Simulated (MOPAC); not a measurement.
# CH5AlBClO (SMILES O[B]([AlH2])CCl) at MNDO (COSMO acetonitrile)

Wanted: molecular dynamics of CH5AlBClO. 

Program for the calculation: MOPAC 23.2.5.

8 further runs of the same task are left out: 3 that didn't finish, 5 set aside as unsound or not needed.

## 1. Starting point

CH5AlBClO: 10 atoms, total charge 0, spin state singlet. SMILES: `O[B]([AlH2])CCl`. All atoms were displaced at random from a relaxed shape. The run starts from this shape.

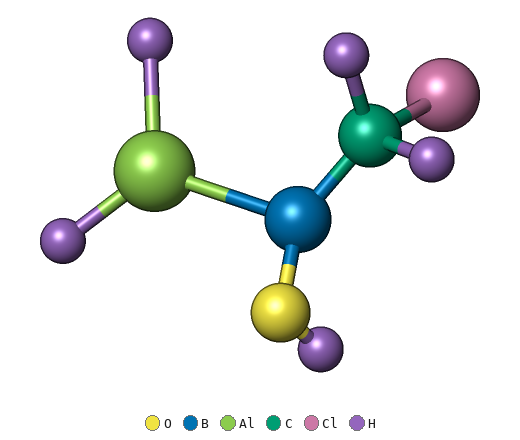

Viewed from a chosen angle; oxygen yellow, boron blue, aluminium green, carbon teal, chlorine pink, hydrogen purple.

## 2. A short trajectory at MNDO (COSMO acetonitrile)

The input, job.mop:

```
T-PRIORITY=0.5 DRC CYCLES=28 EPS=35.7 MNDO AUX(PRECISION=9) THREADS=1
CH5AlBClO md
O[B]([AlH2])CCl
O -1.935831 1 -0.196725 1 0.055573 1
B -0.561930 1 -0.167324 1 -0.108020 1
Al 0.152684 1 1.777472 1 0.592327 1
C 0.495472 1 -1.160221 1 -0.190305 1
Cl 1.641448 1 -1.032601 1 -1.698431 1
H -2.135958 1 -0.214253 1 -0.809372 1
H -0.758011 1 2.954685 1 0.879720 1
H 1.938493 1 1.947045 1 0.787919 1
H -0.069218 1 -2.368279 1 -0.060639 1
H 1.181100 1 -1.502813 1 0.872940 1
```

Run with:

```console
$ mopac job.mop
```

job.out:

```text
MOPAC v23.2.5
MNDO CALCULATION RESULTS
[...]
          CARTESIAN COORDINATES
    NO.       ATOM           X           Y           Z
     1         O         -1.9358     -0.1967      0.0556
     2         B         -0.5619     -0.1673     -0.1080
     3        Al          0.1527      1.7775      0.5923
     4         C          0.4955     -1.1602     -0.1903
     5        Cl          1.6414     -1.0326     -1.6984
     6         H         -2.1360     -0.2143     -0.8094
     7         H         -0.7580      2.9547      0.8797
     8         H          1.9385      1.9470      0.7879
     9         H         -0.0692     -2.3683     -0.0606
    10         H          1.1811     -1.5028      0.8729
           Empirical Formula: C H5 O B Al Cl  =    10 atoms
      MOLECULAR POINT GROUP   :   C1
[...]
 FEMTOSECONDS  POINT  POTENTIAL + KINETIC  =   TOTAL     ERROR    REF%   MOVEMENT
     0.000       1    26.57025    0.00000    26.57025   0.00000     1   %  0.0000
[...]
 * JOB ENDED NORMALLY *
[...]
```

Wall time 0.34 s (1 thread of Intel Xeon Gold 6455B (Sapphire Rapids), shared host).

Steps, from the record of the run:

```csv
step,potential energy change (eV)
0,0.0000
2,-0.4582
4,-1.4328
6,-2.2748
8,-2.4416
10,-2.3191
12,-2.8214
14,-3.2048
16,-2.6151
18,-1.8743
20,-1.7375
22,-1.9488
24,-2.2260
26,-2.4688
27,-2.4764
```

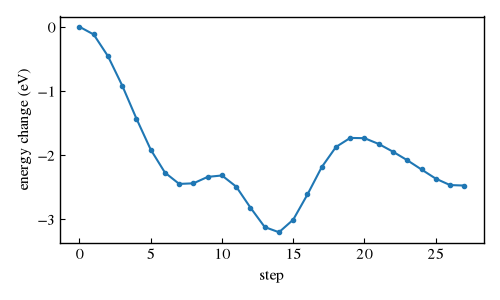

Energy along the run.
